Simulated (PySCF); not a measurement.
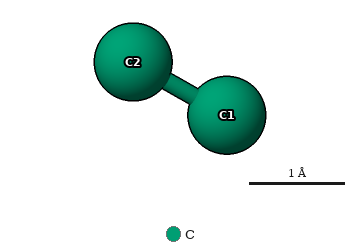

The structure (ball-and-stick view, seen at an oblique angle; atoms are numbered from 1 in the order of the input). Bond lengths as drawn: C–C 1.16 Å.

Property calculation of C₂

- system: C₂
- method: CCSD/def2-SVP, RHF (PySCF 2.14.0)

The geometry comes from this level: GFN2-xTB.

## The input (job.py)
```python
import numpy
from pyscf import gto, scf, cc, lo

molecule = gto.Mole()
molecule.atom = 'mol.xyz'
molecule.verbose = 3
molecule.charge = 0
molecule.basis = 'def2-svp'
molecule.spin = 0
molecule.max_memory = 1860
molecule.build()

mf = scf.RHF(molecule)
mf.conv_tol = 1e-12
mf.kernel()

mycc = cc.CCSD(mf)
mycc.kernel()
energy = mycc.e_tot
print('E = %.10f Eh' % energy)
dip = mf.dip_moment()
pop, q = mf.mulliken_pop()
quad = mf.quad_moment()
occ = mf.mo_coeff[:, mf.mo_occ > 0]
iaos = lo.vec_lowdin(lo.iao.iao(molecule, occ), mf.get_ovlp())
c = iaos.T @ mf.get_ovlp() @ occ
pop_iao, q_iao = scf.hf.mulliken_pop(lo.iao.reference_mol(molecule), (c * mf.mo_occ[mf.mo_occ > 0]) @ c.T, numpy.eye(c.shape[0]), verbose=0)
print('IAO charges', numpy.round(q_iao, 4))
dm_corr = mycc.make_rdm1(ao_repr=True)
dip_corr = mf.dip_moment(molecule, dm_corr)
```

## File mol.xyz
```
2

C      0.000000     0.000000     0.000000
C      0.000000     0.000000     1.160760
```

Run on 1 thread of Intel Xeon @ 2.50GHz (Skylake/Cascade Lake), 189 GiB of memory available, shared host.

Launched with:
```bash
OMP_NUM_THREADS=1 python job.py
```

## The program's output
```
converged SCF energy = -75.2960401481094
E(CCSD) = -75.61444806693871  E_corr = -0.3184079188293166
E = -75.6144480669 Eh
Dipole moment(X, Y, Z, Debye):  0.00000, -0.00000,  0.00000
 ** Mulliken pop  **
pop of  0 C 1s            1.99329
pop of  0 C 2s            1.05630
pop of  0 C 3s            0.41713
pop of  0 C 2px           0.63824
pop of  0 C 2py           0.63824
pop of  0 C 2pz           0.33611
pop of  0 C 3px           0.34574
pop of  0 C 3py           0.34574
pop of  0 C 3pz           0.18794
pop of  0 C 3dxy          0.00000
pop of  0 C 3dyz          0.01602
pop of  0 C 3dz^2         0.00923
pop of  0 C 3dxz          0.01602
pop of  0 C 3dx2-y2       0.00000
pop of  1 C 1s            1.99329
pop of  1 C 2s            1.05630
pop of  1 C 3s            0.41713
pop of  1 C 2px           0.63824
pop of  1 C 2py           0.63824
pop of  1 C 2pz           0.33611
pop of  1 C 3px           0.34574
pop of  1 C 3py           0.34574
pop of  1 C 3pz           0.18794
pop of  1 C 3dxy          0.00000
pop of  1 C 3dyz          0.01602
pop of  1 C 3dz^2         0.00923
pop of  1 C 3dxz          0.01602
pop of  1 C 3dx2-y2       0.00000
 ** Mulliken atomic charges  **
charge of    0C =     -0.00000
charge of    1C =      0.00000
Traceless quadrupole moment (Debye*A):

IAO charges [-0.  0.]
Dipole moment(X, Y, Z, Debye): -0.00000,  0.00000, -0.00000
```

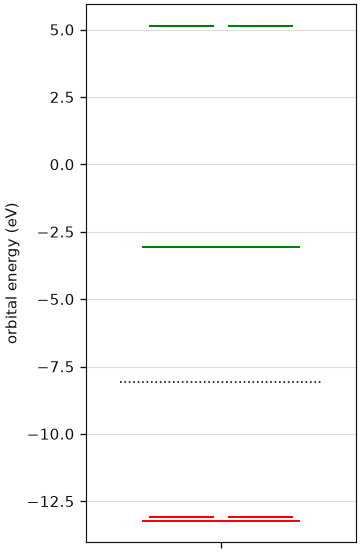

Orbital energies near the frontier (SCF reference); the dotted line parts filled from empty levels, and levels within 0.02 eV of each other stand side by side. Highest filled −13.09 eV, lowest empty −3.06 eV, 10.03 eV apart.

## Key numbers

```csv
quantity,value
outcome,converged
total energy,−75.614448 hartree
SCF energy,−75.296040 hartree
correlation energy,−0.318408 hartree
basis functions,28
T1 diagnostic,0.030
HOMO of the SCF reference,−13.09 eV
LUMO of the SCF reference,−3.06 eV
wall time,3.3 s
peak memory,0.12 GiB
```

## Remarks

Further notes kept with the run: large T1 diagnostic.
